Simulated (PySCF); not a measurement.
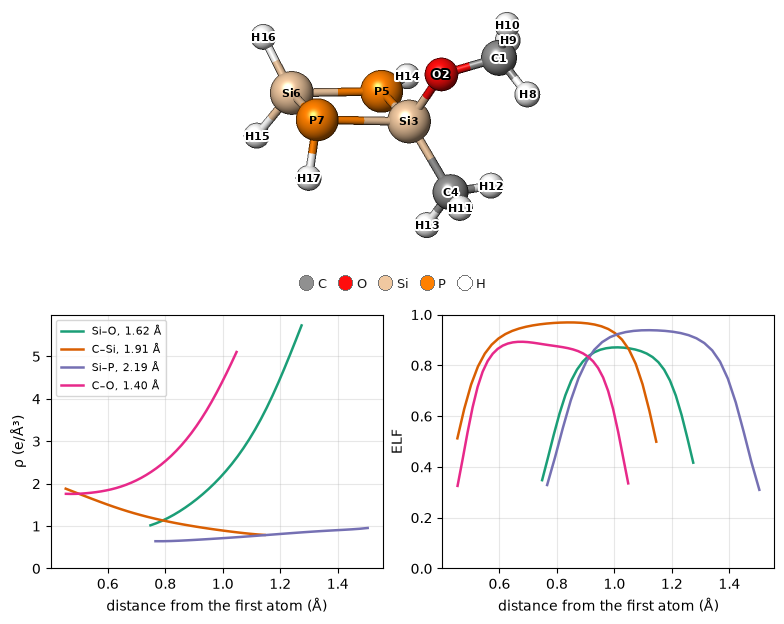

Figure. C2H10OP2Si2. Total electron density and electron localisation function along straight lines between neighbouring atoms. The curves leave out the atomic cores. The structure is drawn too.

Geometry: GFN2-xTB.

Level of theory: BHandHLYP/pcSseg-1, SCF density, gas phase, non-relativistic in PySCF.

```xyz
17

C    -1.9661    0.4085    1.8460
O    -0.6423    0.6403    1.4634
Si    0.0020    0.3342    0.0109
C    -1.0425    1.0704   -1.4079
P     0.5424   -1.7908   -0.3820
Si    2.6663   -1.2798   -0.2561
P     2.1792    0.8781    0.2420
H    -2.6518    0.9935    1.2302
H    -2.2119   -0.6502    1.7398
H    -2.0698    0.7046    2.8893
H    -1.2137    2.1293   -1.2373
H    -2.0077    0.5752   -1.4563
H    -0.5594    0.9539   -2.3720
H    -0.1071   -2.9640   -0.5919
H     3.3909   -1.4446   -1.5182
H     3.3872   -1.9113    0.8491
H     2.3043    1.3527   -1.0492
```

### What kind of bonding do the profiles show?

Si–O (1.62 Å): the density is about 1.2 e/Å³ at the midpoint; the ELF peaks at about 0.85 between the atoms; a polar covalent bond.
C–Si (1.91 Å): ρ at the midpoint is about 0.94 e/Å³; the ELF peaks at about 0.95 between the atoms, as expected for a covalent bond.
Si–P (2.19 Å): ρ at the midpoint is about 0.76 e/Å³; the ELF peaks at about 0.95 between the atoms: a covalent bond.
C–O (1.40 Å): ρ is about 2.1 e/Å³ halfway, with its minimum of 1.8 e/Å³ about 0.5 Å from C; the ELF peaks at about 0.90 between the atoms (a shared but strongly polarised pair).

Cost: the BHandHLYP/pcSseg-1 NMR shielding run behind this (17 atoms in its input) took 1.9 min of wall time on one thread of Intel Xeon at 2.5 GHz, with a peak memory of 0.93 GiB. The host was shared, so the time is rough.
